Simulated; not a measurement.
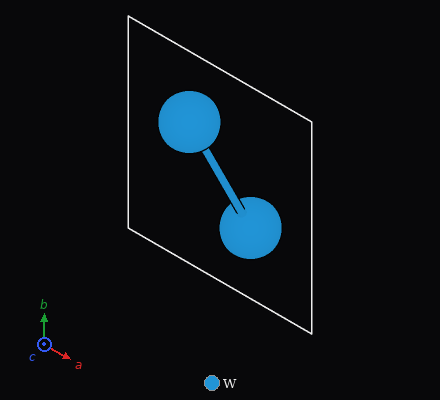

The structure, seen along [001]; the drawing may span several cells.

Structure (in its standard cell), the end point of a relaxation at fixed volume with DFT HSE06, scalar-relativistic, plane waves, PAW; the starting structure was generated, so it need not be a known form of this composition:

Space group P6_3/mmc (No. 194). a = 2.731 Å, b = 2.731 Å, c = 4.951 Å, α = 90.00°, β = 90.00°, γ = 120.00°
```tsv
atom	site	symmetry	x	y	z
W	2d	-6m2	0.3333	0.6667	0.7500
```

> Predict the [001] zone-axis pattern (100 kV, kinematic, B = 0.8 Å²).

The spots form a hexagonal net with both shortest vectors at d = 2.37 Å, 60.0° apart. They are 1 -1 0 and 1 0 0. The pattern has symmetry 6mm. No reflection of this zone is absent.

Strongest reflections with d > 0.80 Å, one of each family (|F|² from tabulated Gaussian fits of the electron scattering factors, times a small damping for the curvature of the Ewald sphere):

```json
{"hkl": "2 -1 0", "d (Å)": "1.366", "I (strongest = 100)": "100"}
{"hkl": "1 0 0", "d (Å)": "2.366", "I (strongest = 100)": "77"}
{"hkl": "2 0 0", "d (Å)": "1.183", "I (strongest = 100)": "17"}
{"hkl": "3 -1 0", "d (Å)": "0.894", "I (strongest = 100)": "7"}
```

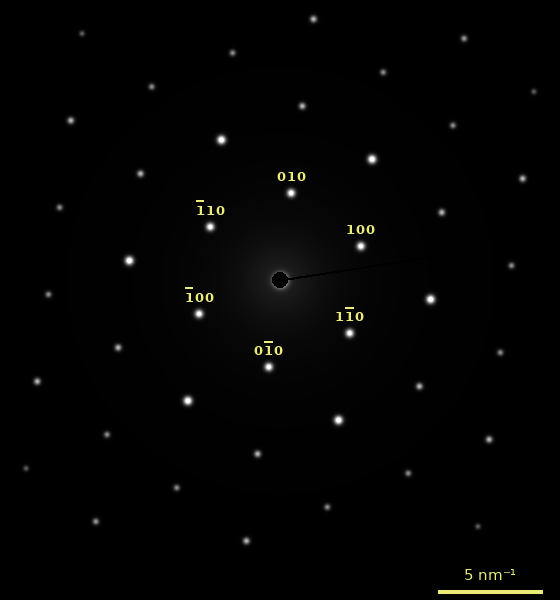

Calculated pattern, seen from the source side with [001] pointing towards the source.

Cost: the HSE06 fixed-volume relaxation behind this (2 atoms in its input) took 52 s of wall time on 4 threads (processor not recorded). The program was a development build.
